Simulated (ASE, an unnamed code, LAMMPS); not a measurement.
# 1/2<110> screw dislocation dipole in Si (shuffle set) (120 atoms): cost and accuracy of settings, part 2 of 3

One fixed geometry of 1/2<110> screw dislocation dipole in Si (shuffle set) (120 atoms) is solved on a ladder of settings. A setting counts as converged where the r.m.s. difference of forces stays under 1 % of the r.m.s. force.

unnamed code; Kohn-Sham DFT, PBE, PAW (set soft_2), plane waves.

The cell: 120 Si. The cell is under 6 Å thick along one periodic direction. The host structure and its lattice constant were typed by rule, without a check against the phase diagram.

So far. Step 4 (Norm-conserving potentials (490 eV)): Forces differ from the reference by 2.0 meV/Å r.m.s., 2.1 % of their size; the pressure by -0.034 GPa. It took 5.5 min and 13 cycles; the reference's time can't be set against it, since the two runs asked for unlike analyses.

## Step 5: Functional r2SCAN (500 eV)

The meta-GGA r2SCAN uses the kinetic energy density as well as the density and its gradient. Besides, the cutoff goes from 420 to 500 eV.

This step: Kohn-Sham DFT, r2SCAN, PAW (set soft_2), plane waves (unnamed code).

Contents of input.yaml:

```yaml
crystal:
  lattice:
    - [33.25795, 0.0, 0.0]
    - [0.0, 18.91127, 0.0]
    - [0.0, -0.38992, 3.82045]
  atoms:
    [... the 120 atom lines of step 3 ...]
kpoints:
  mp_grid: { grid: [1, 1, 4] }
hamiltonian:
  xc: r2scan
scf:
  occupations: { method: fermi_dirac, width: 0.05 }
output:
  forces: true
  stress: true
  populations: intrinsic
  dos:
    method: { smearing: { sigma: 0.15 } }
    de: 0.1
    projected: { site_lists: { Si: [Si] } }
  eigenvalues: true
```

Launch:

```bash
dft run input.yaml --threads 4 --pin off --max-ram 8192MiB --backend cpu --events-out ev --progress --plain --runs-dir out
```

Numbers of over 12 decimals in the logs are rounded to 6 here.

Log:

```text
[...]
Crystal: 120 atoms, lattice volume = 2402.872 Å³
Basis set: ecut = 500 eV, 60739 PW (Γ), exchange–correlation on 972×576×120 points (64 copies of the dense FFT grid, shifted against one another)
Bands: 360, of which v1, the nominal top of the filled ones, is band 240 counted from 1 (239 counted from 0)
Symmetry: 2 space group operations
k-points: 3 of 4
[...]
SCF iter   1: F=—  HF=-76675.781329 eV  |F-HF|=—  |Δ(HF+E_count)|=         —  Δρ=3.94e-3  dr2=5.49e-1  dr2_τ=7.26e-1  ethr=1.77e-3  ⟨swp⟩=7.3  Hψ=9081  notcnv=0  defer=186
[...]
SCF iter  11: F=—  HF=-76676.686973 eV  |F-HF|=—  |Δ(HF+E_count)|=   1.57e-8  Δρ=3.23e-7  dr2=1.28e-7  dr2_τ=2.71e-11  ethr=9.30e-11  ⟨swp⟩=1.0  Hψ=1612  notcnv=0  defer=274
SCF iter  12: F=-76676.686973 eV  HF=-76676.686973 eV  |F-HF|=2.72e-8  |Δ(HF+E_count)|=   5.14e-9  Δρ=1.80e-7  dr2=2.86e-8  dr2_τ=1.22e-11  ethr=2.08e-11  ⟨swp⟩=48.0  Hψ=7920  notcnv=0
SCF 1 converged in 12 iterations: F = -76676.686973 eV  dr2 = 2.86e-8
[...]
SCF converged after 12 iterations
Free energy (F): -76676.686973 eV
[...]
Internal energy: -76676.620422 eV  (E = F + TS)
E sigma→0 (E₀):  -76676.653698 eV
Entropy (-TS):   -0.066551 eV (-0.555 meV/atom)
Fermi energy:    6.401002 eV
[...]
Σ components = -76676.686973   (vs F -76676.686973, Δ=0.00e0)
--- Forces (eV/Å), atoms counted from 1 ---
  atom   1  Si     0.01818858    -0.02466838    -0.03610726
  atom   2  Si    -0.03264290     0.01627734     0.01685322
  atom   3  Si     0.01306717    -0.03551660    -0.06933604
  atom   4  Si    -0.00696970     0.03266395     0.04424426
[...]
atom 120  Si    -0.00049823     0.04539297     0.05998150
  max |Σ_I F_I| component: 1.46e-16 eV/Å
--- Stress (GPa, compression-positive) ---
        0.195119      -0.870842      -0.080719
       -0.870842       0.111184       0.059696
       -0.080719       0.059696      -0.495074
  P = ⅓ Tr σ = -0.0629 GPa (-0.629 kbar)
--- Band table (eV) ---
[...]
--- intrinsic populations: 120 sites ---
  site symbol       q [e]
     0     Si      3.9979
     1     Si      4.0020
     2     Si      3.9992
[...]
119     Si      3.9993
  spilling = -0.000000 (of n_electrons = 480.000000)
```

Elapsed: 12 min, on 4 threads of Arm Neoverse V1, shared host; peak memory 7.6 GiB; 48 min of CPU time.

The program notes that it cut back its work space to fit the memory limit.

Forces differ from the reference by 33 meV/Å r.m.s., 35 % of their size; the pressure by -1.3 GPa. It took 12 min and 12 cycles; the reference's time can't be set against it, since the two runs asked for unlike analyses.

## Step 6: Cutoff 350 eV

A lower cutoff means fewer plane waves; the question is what that does to the forces. It goes from 420 to 350 eV.

This step: Kohn-Sham DFT, PBE, PAW (set soft_2), plane waves (unnamed code).

input.yaml, as its differences from that of step 5:

```diff
@@ -10,3 +10,3 @@
 hamiltonian:
-  xc: r2scan
+  xc: pbe
 scf:
@@ -16,3 +16,3 @@
   stress: true
-  populations: intrinsic
+  populations: true
   dos:
@@ -22 +22,3 @@
   eigenvalues: true
+basis:
+  ecutwfc: "350 eV"
```

Log:

```text
[...]
Warning: basis.ecutwfc = 350 eV is below the records' recommended 420 eV, and the density's cutoff is lower with it unless basis.ecutrho_ratio is high enough to keep the records' density cutoff: compare with a run at a higher cutoff
[...]
Crystal: 120 atoms, lattice volume = 2402.872 Å³
Basis set: ecut = 350 eV, 35573 PW (Γ), exchange–correlation on 432×240×48 points (8 copies of the dense FFT grid, shifted against one another)
Bands: 360, of which v1, the nominal top of the filled ones, is band 240 counted from 1 (239 counted from 0)
Symmetry: 2 space group operations
k-points: 3 of 4
[...]
SCF iter   1: F=—  HF=-76286.339618 eV  |F-HF|=—  |Δ(HF+E_count)|=         —  Δρ=1.96e-3  dr2=3.16e-1  ethr=1.77e-3  ⟨swp⟩=6.0  Hψ=5140  notcnv=0  defer=165
[...]
SCF iter  10: F=—  HF=-76286.331633 eV  |F-HF|=—  |Δ(HF+E_count)|=   2.09e-8  Δρ=1.54e-6  dr2=2.07e-7  ethr=4.53e-10  ⟨swp⟩=2.3  Hψ=1072  notcnv=0  defer=201
SCF iter  11: F=-76286.331633 eV  HF=-76286.331633 eV  |F-HF|=5.01e-8  |Δ(HF+E_count)|=  1.31e-10  Δρ=7.61e-7  dr2=6.78e-8  ethr=2.08e-11  ⟨swp⟩=14.3  Hψ=6055  notcnv=0
SCF 1 converged in 11 iterations: F = -76286.331633 eV  dr2 = 6.78e-8
[...]
SCF converged after 11 iterations
Free energy (F): -76286.331633 eV
[...]
Internal energy: -76286.253708 eV  (E = F + TS)
E sigma→0 (E₀):  -76286.292671 eV
Entropy (-TS):   -0.077925 eV (-0.649 meV/atom)
Fermi energy:    6.441602 eV
[...]
Σ components = -76286.331633   (vs F -76286.331633, Δ=0.00e0)
--- Forces (eV/Å), atoms counted from 1 ---
  atom   1  Si     0.01846045    -0.02144446    -0.01934826
  atom   2  Si    -0.03141660     0.01509413     0.01435930
  atom   3  Si     0.01435471    -0.03126111    -0.05248427
  atom   4  Si    -0.00786620     0.02800268     0.03117689
[...]
atom 120  Si    -0.00313620     0.04227337     0.03591396
  max |Σ_I F_I| component: 1.53e-16 eV/Å
--- Stress (GPa, compression-positive) ---
        1.414187      -0.816056      -0.071218
       -0.816057       1.275395       0.017651
       -0.071217       0.017651       0.926583
  P = ⅓ Tr σ = 1.2054 GPa (12.054 kbar)
--- Band table (eV) ---
[...]
--- Löwdin populations: 120 sites ---
  site symbol       q [e]
     0     Si      3.9605
     1     Si      3.9643
     2     Si      3.9618
[...]
119     Si      3.9621
  spilling = 0.009718 (of n_electrons = 480.000000)
```

The job ended after 2.4 min (4 threads; peak memory 5.4 GiB).

The program notes that the cutoff lies under the one recommended for these potentials.

Forces differ from the reference by 0.47 meV/Å r.m.s., 0.50 % of their size, within a tolerance of 1 %; the energy by +4.0 meV/atom.

## Step 7: Γ point alone

Γ alone is the cheapest sampling; it is sound only if the cell is large enough.

input.yaml, the sections that differ from step 6:

```yaml
kpoints:
  mp_grid: { grid: [1, 1, 1] }
output:
  forces: true
  stress: true
  populations: true
  dos:
    method: { smearing: { sigma: 0.08 } }
    de: 0.1
    projected: { site_lists: { Si: [Si] } }
  eigenvalues: true
# crystal, hamiltonian, scf: as in step 6
# basis: removed
```

Log:

```text
[...]
Crystal: 120 atoms, lattice volume = 2402.872 Å³
Basis set: ecut = 420 eV, 47099 PW (Γ), exchange–correlation on 450×256×54 points (8 copies of the dense FFT grid, shifted against one another)
Bands: 360, of which v1, the nominal top of the filled ones, is band 240 counted from 1 (239 counted from 0)
Symmetry: 4 space group operations
[...]
k-points: 1
[...]
SCF iter   1: F=—  HF=-76122.537951 eV  |F-HF|=—  |Δ(HF+E_count)|=         —  Δρ=2.24e-2  dr2=1.07e1  ethr=1.77e-3  ⟨swp⟩=7.0  Hψ=1861  notcnv=0  defer=2
[...]
SCF iter   8: F=-76121.603300 eV  HF=-76121.603300 eV  |F-HF|=3.66e-8  |Δ(HF+E_count)|=   9.35e-7  Δρ=1.28e-6  dr2=5.88e-8  ethr=2.08e-11  ⟨swp⟩=11.0  Hψ=2408  notcnv=0
SCF 1 converged in 8 iterations: F = -76121.603300 eV  dr2 = 5.88e-8
[...]
SCF converged after 8 iterations
Free energy (F): -76121.603300 eV
[...]
Internal energy: -76121.495639 eV  (E = F + TS)
E sigma→0 (E₀):  -76121.549470 eV
Entropy (-TS):   -0.107662 eV (-0.897 meV/atom)
Fermi energy:    6.803887 eV
[...]
--- Forces (eV/Å), atoms counted from 1 ---
  atom   1  Si     0.20456968    -0.12969309    -0.07443800
  atom   2  Si    -0.20052990     0.13444693     0.02779852
  atom   3  Si     0.21153563    -0.16806591    -0.11300325
  atom   4  Si    -0.19381862     0.15451020     0.06255573
  atom   5  Si     0.19831841    -0.13982479    -0.04141694
  atom   6  Si    -0.19831841     0.14530884    -0.01231573
  atom   7  Si     0.21116554    -0.16531710    -0.03721609
  atom   8  Si    -0.24637176     0.15227535    -0.03687131
  atom   9  Si     0.19161711    -0.15300396    -0.18503515
  atom  10  Si    -0.22454333     0.15288772    -0.03843879
  atom  11  Si     0.20052990    -0.13729068     0.00006453
  atom  12  Si    -0.20456968     0.14205692    -0.04670274
  atom  13  Si     0.19852559    -0.16094821     0.03873982
  atom  14  Si    -0.18464144     0.13372205    -0.09908368
[...]
atom 119  Si     0.18682075    -0.16548783    -0.09051507
  atom 120  Si    -0.19505631     0.16295104     0.08314127
  max |Σ_I F_I| component: 8.33e-17 eV/Å
--- Stress (GPa, compression-positive) ---
        6.101284      -2.781935      -0.283929
       -2.781935       3.706056      -1.510657
       -0.283929      -1.510657      18.353289
  P = ⅓ Tr σ = 9.3869 GPa (93.869 kbar)
--- Band table (eV) ---
[...]
--- Löwdin populations: 120 sites ---
  site symbol       q [e]
     0     Si      3.9516
     1     Si      3.9562
     2     Si      3.9580
[...]
119     Si      3.9587
  spilling = 0.011385 (of n_electrons = 480.000000)
```

Wall time 43 s (4 threads); peak memory 2.7 GiB.

Forces differ from the reference by 170 meV/Å r.m.s., 180 % of their size, far over a tolerance of 1 %; the energy by +1377 meV/atom and the pressure by +8.2 GPa. The setting is coarser than the default on purpose.

## Step 8: Cutoff 200 eV

The basis is cut, and this run measures the price in accuracy. It goes from 420 to 200 eV.

input.yaml, the sections that differ from step 7:

```yaml
kpoints:
  mp_grid: { grid: [1, 1, 4] }
output:
  forces: true
  stress: true
  populations: true
  dos:
    method: { smearing: { sigma: 0.15 } }
    de: 0.1
    projected: { site_lists: { Si: [Si] } }
  eigenvalues: true
basis:
  ecutwfc: "200 eV"
# crystal, hamiltonian, scf: as in step 7
```

Log:

```text
[...]
Crystal: 120 atoms, lattice volume = 2402.872 Å³
Basis set: ecut = 200 eV, 15567 PW (Γ), exchange–correlation on 320×180×36 points (8 copies of the dense FFT grid, shifted against one another)
Bands: 360, of which v1, the nominal top of the filled ones, is band 240 counted from 1 (239 counted from 0)
Symmetry: 2 space group operations
k-points: 3 of 4
[...]
SCF iter   1: F=—  HF=-76269.212509 eV  |F-HF|=—  |Δ(HF+E_count)|=         —  Δρ=3.89e-3  dr2=3.53e-1  ethr=1.77e-3  ⟨swp⟩=6.0  Hψ=5013  notcnv=0  defer=108
[...]
SCF iter  13: F=-76269.360733 eV  HF=-76269.360733 eV  |F-HF|=2.12e-8  |Δ(HF+E_count)|=   1.85e-8  Δρ=4.26e-7  dr2=2.43e-8  ethr=2.08e-11  ⟨swp⟩=13.0  Hψ=5641  notcnv=0
SCF 1 converged in 13 iterations: F = -76269.360733 eV  dr2 = 2.43e-8
[...]
SCF converged after 13 iterations
Free energy (F): -76269.360733 eV
[...]
Internal energy: -76269.280364 eV  (E = F + TS)
E sigma→0 (E₀):  -76269.320549 eV
Entropy (-TS):   -0.080369 eV (-0.670 meV/atom)
Fermi energy:    6.490616 eV
[...]
--- Forces (eV/Å), atoms counted from 1 ---
  atom   1  Si     0.01867005    -0.02011224    -0.00511253
  atom   2  Si    -0.03007006     0.01374081     0.01580818
  atom   3  Si     0.01393657    -0.02852534    -0.04302070
  atom   4  Si    -0.01195322     0.03060592     0.02533209
  atom   5  Si    -0.00675608    -0.02966430     0.00949936
  atom   6  Si     0.00788651     0.03025025     0.01280332
  atom   7  Si     0.05847282     0.01106878    -0.00384956
  atom   8  Si    -0.05292720    -0.05046619    -0.00570583
  atom   9  Si     0.00467254    -0.04193911    -0.08254064
  atom  10  Si    -0.04640826    -0.06937519    -0.03679383
  atom  11  Si     0.02056477    -0.02167795     0.01509127
  atom  12  Si    -0.01386157     0.02106741    -0.02353342
  atom  13  Si     0.02022680    -0.01968770     0.04647764
  atom  14  Si     0.03494908     0.03785897     0.00071347
[...]
atom 119  Si    -0.00590318    -0.03783396    -0.02405391
  atom 120  Si    -0.00218382     0.04037413     0.02045985
  max |Σ_I F_I| component: 5.03e-17 eV/Å
--- Stress (GPa, compression-positive) ---
        3.196789      -0.796696      -0.068855
       -0.796696       3.019484       0.015810
       -0.068855       0.015810       2.796155
  P = ⅓ Tr σ = 3.0041 GPa (30.041 kbar)
--- Band table (eV) ---
[...]
--- Löwdin populations: 120 sites ---
  site symbol       q [e]
     0     Si      3.9614
     1     Si      3.9652
     2     Si      3.9626
[...]
119     Si      3.9630
  spilling = 0.009520 (of n_electrons = 480.000000)
```

It took 68 s on 4 threads; peak memory 5 GiB.

Forces differ from the reference by 24 meV/Å r.m.s., 25 % of their size, far over a tolerance of 1 %; the energy by +145 meV/atom and the pressure by +1.8 GPa. The setting is coarser than the default on purpose.

## Step 9: All settings compared

Differences are against the plane-wave reference (Kohn-Sham DFT, PBE, PAW (set soft_2), plane waves), whose r.m.s. force component is 0.0946 eV/Å. Energies are set beside the reference only for runs with its functional, potentials and electron count. The program adds a Pulay correction for the finite basis to its stress, so pressure follows the cutoff otherwise than in a code without one. Times are for 4 threads of Arm Neoverse V1, shared host. The reference's time includes ELF and grids, which some other runs skip.

```
                                run  Δ force, r.m.s. (meV/Å)  share of r.m.s. force (%)  Δ energy (meV/atom)  Δ pressure (GPa)  cycles     time  host memory (GiB)
                          reference                        -                          -                    -                 -      11  3.3 min                6.1
norm-conserving potentials (490 eV)                     1.97                       2.08                    -           -0.0338      13  5.5 min                7.5
         functional r2SCAN (500 eV)                     33.1                       34.9                    -             -1.25      12   12 min                7.6
                      cutoff 350 eV                    0.472                      0.498                 3.95            0.0172      11  2.4 min                5.4
                      Γ point alone                      170                        180                 1377              8.20       8     43 s                2.7
                      cutoff 200 eV                     24.1                       25.4                  145              1.82      13     68 s                5.0
```

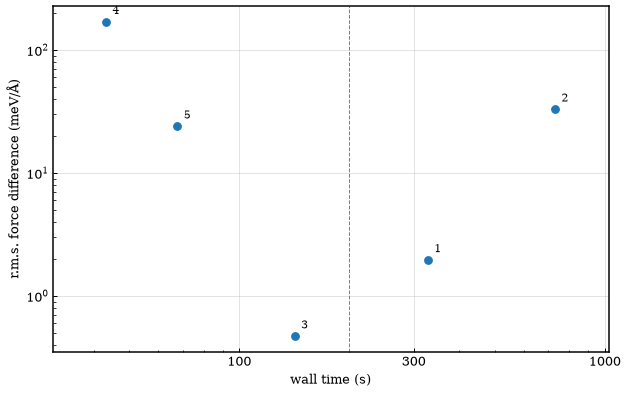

Force difference from the reference against wall time; the dashed line marks the reference's time. Points: 1 norm-conserving potentials (490 eV); 2 functional r2SCAN (500 eV); 3 cutoff 350 eV; 4 Γ point alone; 5 cutoff 200 eV.

## Step 10: What the reference run shows

The comparisons rest on this run, so its electronic structure is set out here.

Neighbours are counted within 2.68 Å (Si-Si).

Length of the force by element and coordination:

```
element  coordination  atoms  mean length of the force (eV/Å)  spread   least   most
     Si           all    120                            0.111   0.121  0.0326  0.593
     Si             3      4                            0.593  4.0e-4   0.593  0.593
     Si             4    116                           0.0942  0.0824  0.0326  0.439
```

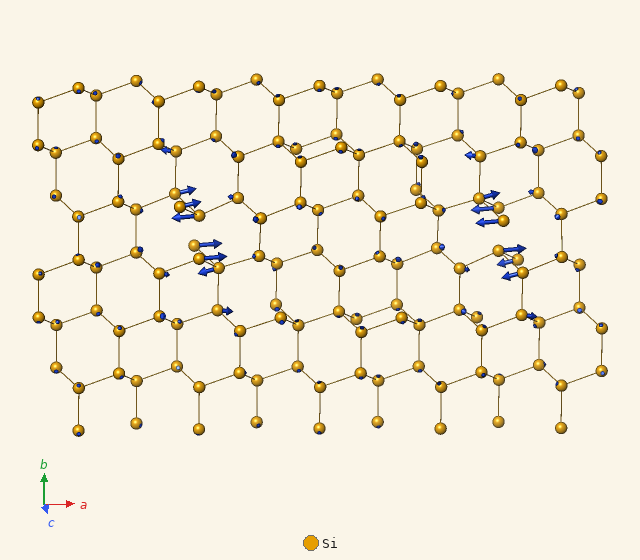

Forces as arrows; the longest in the cell is 0.593 eV/Å. Drawn is a slice 4 Å thick, seen along the normal of the ab plane.

The mean of these charges, 0.039 e, is only the charge that the projection spills.

Löwdin charges by element and coordination (they lack the spilled electrons, 0.039 e an atom on average):

| element | coordination | atoms | mean charge (e) | spread | least | most |
| --- | --- | --- | --- | --- | --- | --- |
| Si | all | 120 | 0.0389 | 0.0117 | -0.0033 | 0.0637 |
| Si | 3 | 4 | -0.0024 | 9.0e-4 | -0.0033 | -0.0015 |
| Si | 4 | 116 | 0.0403 | 0.009 | 0.0227 | 0.0637 |

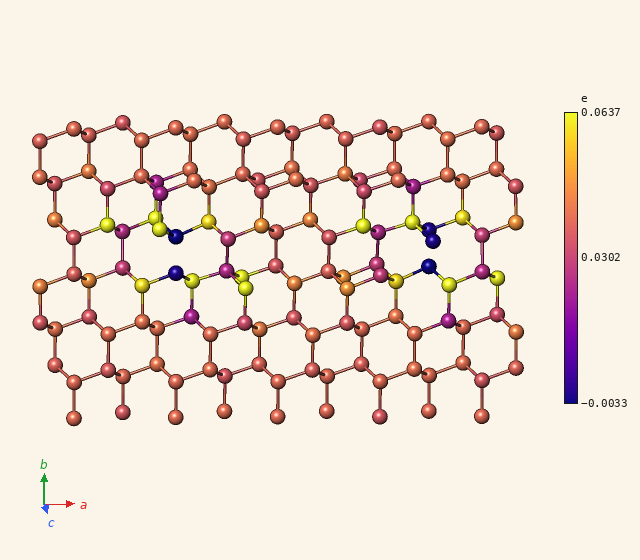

Atoms coloured by Löwdin charge. Drawn is a slice 4 Å thick, seen along the normal of the ab plane.

Density of states as counts of states in windows of 1 eV (from the Fermi level), total and the larger projections:

```csv
from (eV),to (eV),total,Si p,Si s
-13,-12,1.1,0.0,1.1
-12,-11,17.7,3.8,13.8
-11,-10,28.2,8.3,19.7
-10,-9,46.3,14.4,31.7
-9,-8,24.8,8.8,16.0
-8,-7,27.7,13.6,13.9
-7,-6,41.6,23.0,18.2
-6,-5,28.3,16.4,11.7
-5,-4,36.2,31.0,4.9
-4,-3,73.5,66.3,6.5
-3,-2,72.3,68.1,3.5
-2,-1,60.2,57.6,1.7
-1,0,21.8,20.2,1.0
0,1,20.2,12.5,5.4
1,2,52.0,30.0,14.6
2,3,73.7,45.1,14.7
```

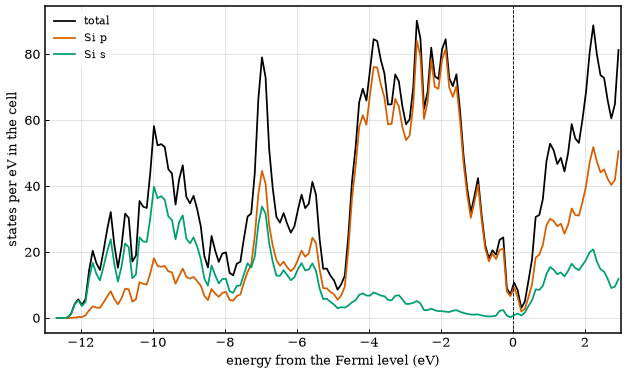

Total and projected density of states, with the broadening of the input.

The levels nearest the highest filled one (over half full), pooled over k-points and spins:

| level less the highest filled one (eV) | occupation |
| --- | --- |
| -0.242 | 1.99 |
| -0.239 | 1.99 |
| -0.233 | 1.99 |
| -0.222 | 1.99 |
| -0.0164 | 1.45 |
| 0 | 1.31 |
| 0.0717 | 0.62 |
| 0.112 | 0.333 |
| 0.123 | 0.279 |
| 0.190 | 0.082 |
| 0.431 | 0.001 |
| 0.445 | 0.001 |

(Continued in part 3 of 3.)

[Logs are printed without paths, hosts, clocks, repeated set-up lines and the standing remarks that a program may print on its own settings, such as how far it seeks lower states.]

[Hosts, paths, dates, database ids (printed as entryN), source tags and the programs' standing remarks are cut or masked in the printed files.]
